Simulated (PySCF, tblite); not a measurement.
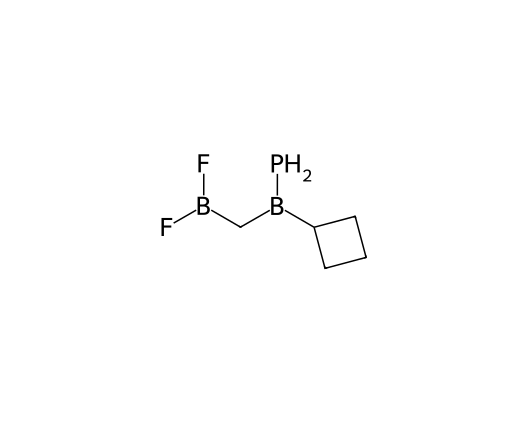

> Transcribe the drawing into SMILES.

FB(F)CB(P)C1CCC1

> What is the molecular formula?

C5H11B2F2P.

> An optimisation with GFN2-xTB gave a structure of which point group?

C1. Other conformers may differ.

The parts below concern this one geometry. Atoms keep their numbers from picture to picture. Computed geometry: GFN2-xTB optimisation. A GFN2-xTB frequency run at this geometry shows a minimum.

Shape

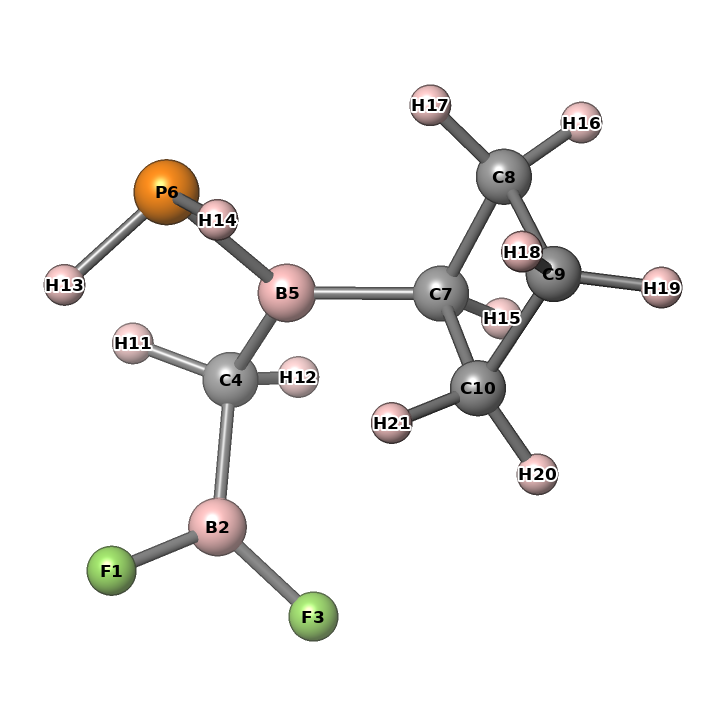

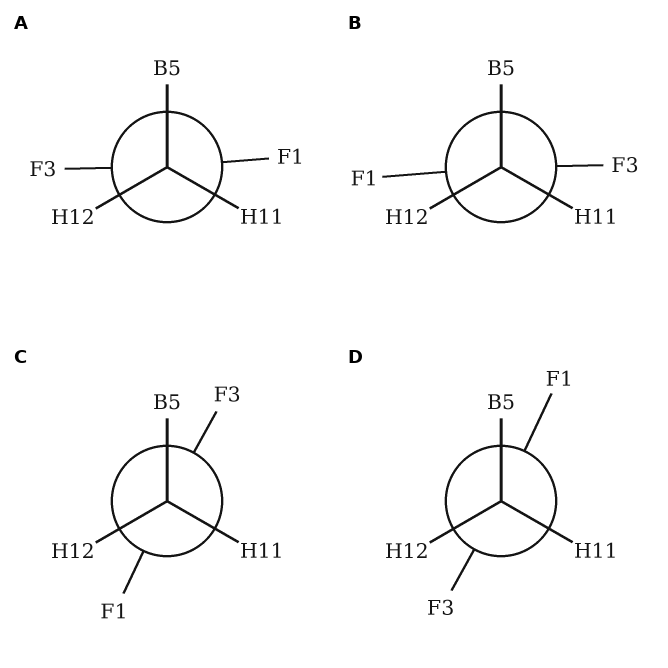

Atoms fade into the background with distance from the viewer. Bonds that would overlap in a projection are set slightly apart. A GFN2-xTB frequency run at this geometry shows a minimum.

> Which Newman projection shows the view along C4–B2, with C4 in front?

A. The torsion angle B5–C4–B2–F1 is 85°, about perpendicular.

Electronic properties

A GFN2-xTB frequency run at this geometry shows a minimum. Level of theory: PBE0/pcSseg-1, gas phase (PySCF 2.14.0).

> What is the HOMO energy (Kohn–Sham orbital)?

−7.47 eV.

> Estimate the dipole moment.

1.15 D.

> What is the HOMO–LUMO gap?

6.04 eV.

NMR shielding

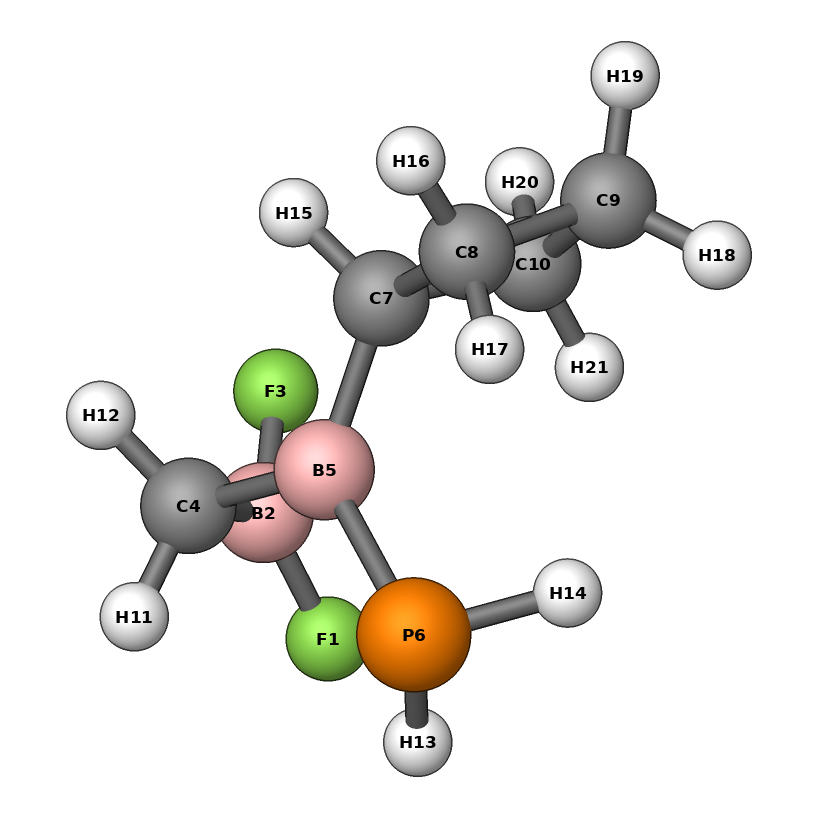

A GFN2-xTB frequency run at this geometry shows a minimum. Method: GIAO PBE0/pcSseg-1 NMR shielding, non-relativistic, gas phase (PySCF 2.14.0). Principal shieldings σ11 ≤ σ22 ≤ σ33, span Ω = σ33 − σ11, skew κ = 3(σiso − σ22)/Ω.

Give the shielding tensors of the F atoms.

```tsv
atom	σ11	σ22	σ33	σiso	Ω	κ
F1	57.4	289.8	358.8	235.3	301.4	−0.54
F3	59.3	297.1	356.0	237.5	296.7	−0.60
```

Shieldings and span in ppm.

Ring current

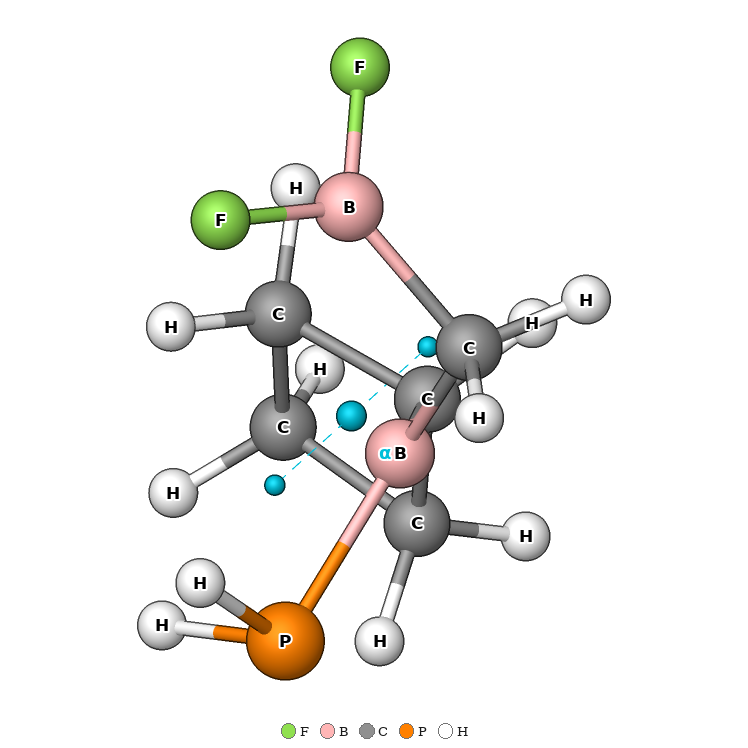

The small points mark where nucleus-independent chemical shifts (NICS) were computed: at the centre of each lettered ring and 1 Å above and below it. A GFN2-xTB frequency run at this geometry shows a minimum. Method: GIAO PBE0/pcSseg-1 NMR shielding, non-relativistic, gas phase (PySCF 2.14.0).

Give NICS(0), NICS(1) and the out-of-plane component NICS(1)zz for each ring (means of the two sides).

```json
{"ring": "α", "members": "C4", "NICS(0)": "2.6", "NICS(1)": "0.9", "NICS(1)zz": "4.6"}
```

Values in ppm.

The geometry is semi-empirical. Around B, P such bond lengths and angles can be off by a tenth of an ångström or more and by several degrees, and values that hang on the shape move with them.

Wall time with 21 atoms in the input: PBE0/pcSseg-1 NMR shielding in PySCF, 2 min, on one thread of Intel Xeon at 2.5 GHz. The hosts were shared, so times are rough.
